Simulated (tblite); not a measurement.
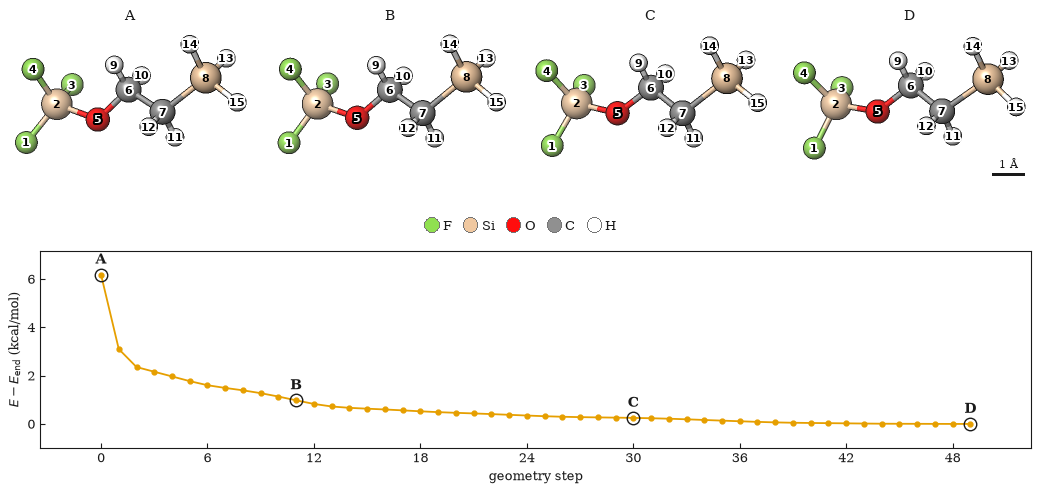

Frames of a relaxation of C2H7F3OSi2, marked on the history of the run. The picture is a ball-and-stick view, seen at a tilt.

Computed with tblite, GFN2-xTB geometry optimisation, gas phase. 

Describe the path.

Answer. After 49 geometry steps the energy has fallen by 6.18 kcal/mol. The largest moves after the best rigid fit, 0.36 Å, are those of F1 and F4. Largest moves by element: F 0.36 Å, O 0.27 Å, H 0.19 Å, C 0.15 Å, Si 0.10 Å. Near-neighbour distances that change, for instance: Si2–O5 1.649 → 1.577 Å, C7–Si8 1.858 → 1.904 Å, Si8–H13 1.492 → 1.464 Å, F1–Si2 1.601 → 1.575 Å. Among the angles between lasting bonds that change: Si2–O5–C6 118.8° → 134.7°, F4–Si2–O5 108.4° → 115.3°, F3–Si2–O5 109.0° → 115.3°. Cost: 0.56 s on 1 thread of Intel(R) Xeon(R) Platinum 8259CL CPU @ 2.50GHz (shared host). From step 0 to 11: F4 moves most (0.16 Å), energy −5.20 kcal/mol. From step 11 to 30: F1 moves most (0.16 Å), energy −0.73 kcal/mol. From step 30 to 49: H15 moves most (0.15 Å), energy −0.25 kcal/mol.

```csv
step,"E − E(0), kcal/mol"
0,0.00
1,-3.08
2,-3.83
3,-4.02
4,-4.21
5,-4.41
6,-4.58
7,-4.69
8,-4.79
9,-4.91
10,-5.05
12,-5.35
14,-5.51
16,-5.58
18,-5.66
20,-5.72
22,-5.77
24,-5.83
26,-5.88
28,-5.91
31,-5.94
33,-5.99
35,-6.04
37,-6.09
39,-6.13
41,-6.15
43,-6.16
45,-6.17
47,-6.18
49,-6.18
```
